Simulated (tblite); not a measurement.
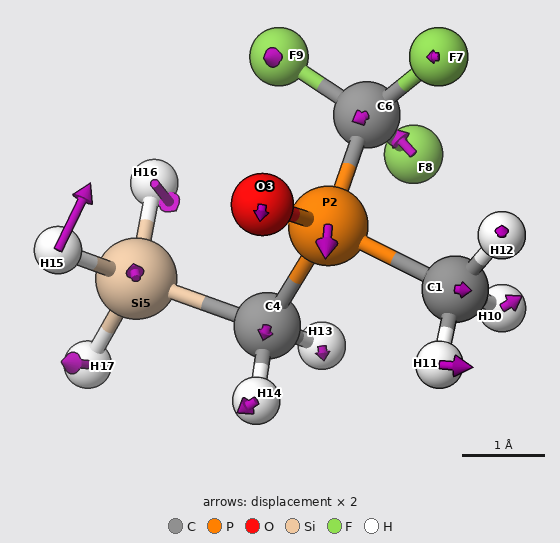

This is a relaxation of C3H8F3OPSi. The starting structure is drawn; purple arrows show the displacements, magnified 2 times. The two geometries are superimposed by the best rigid fit.

The picture is a ball-and-stick view, seen from a free direction.

These are results of tblite 0.8.0, GFN2-xTB geometry optimisation, gas phase, not measurements. 

Describe the change and its energy.

The largest move after the best rigid fit is that of H15, 0.48 Å. Largest moves by element: H 0.48 Å, P 0.24 Å, F 0.24 Å, Si 0.14 Å, C 0.12 Å, O 0.11 Å. Some distances before and after: P2–C6 1.738 → 1.888 Å, C4–Si5 1.832 → 1.917 Å, P2–O3 1.522 → 1.461 Å, P2–C4 1.786 → 1.808 Å. Bond angles that change, for instance: O3–P2–C6 117.8° → 110.2°, P2–C6–F8 106.6° → 113.9°, C1–P2–C4 102.7° → 109.5°. After 109 geometry steps the energy has fallen by 77.7 kJ/mol.

Run time: the GFN2-xTB geometry optimisation behind this (17 atoms in its input) took 0.71 s of wall time on one thread of Intel Xeon 6975P-C, with a peak memory of 0.18 GiB. The host was shared with other jobs.
